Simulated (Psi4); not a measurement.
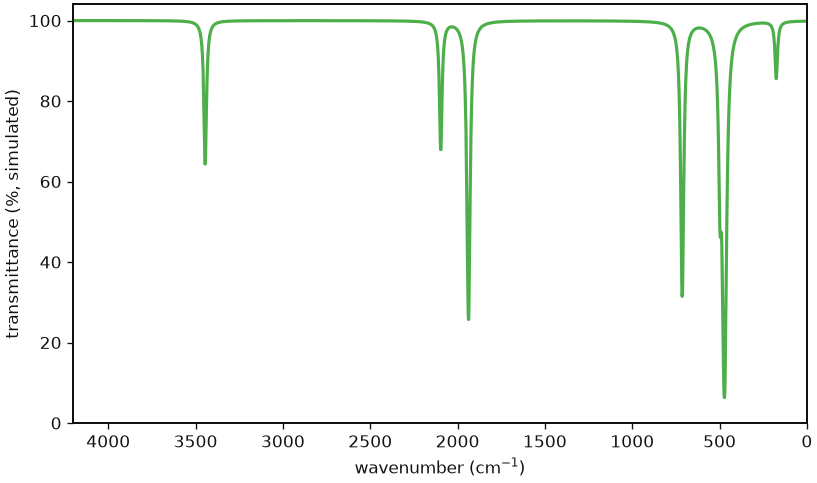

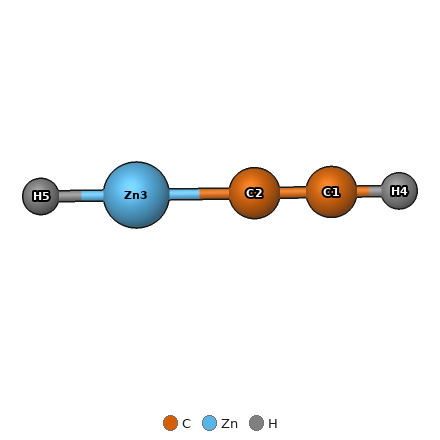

Infrared spectrum of C₂H₂Zn, SMILES C#[C][ZnH], singlet. Unscaled harmonic wavenumbers and double-harmonic intensities, r2SCAN/def2-SVP with Psi4 1.11, at a geometry relaxed at this level, isolated molecule. Modes within 2 cm⁻¹ of each other count as one line, with their intensities summed. Lorentzian lines of 16 cm⁻¹ full width. Close modes add up in the curve.

Which lines are the most intense?

472.2 cm⁻¹ (214.1 km/mol), 1937.3 cm⁻¹ (107.2 km/mol) and 713.7 cm⁻¹ (91.1 km/mol).

Which is the highest mode?

3445.0 cm⁻¹ (34.8 km/mol).

Note: double-zeta basis.

The Psi4 run behind this (5 atoms in its input) took 2.4 min (wall time) on one thread of AMD EPYC 7B13 (Zen 3). The host was shared, so the time is rough.
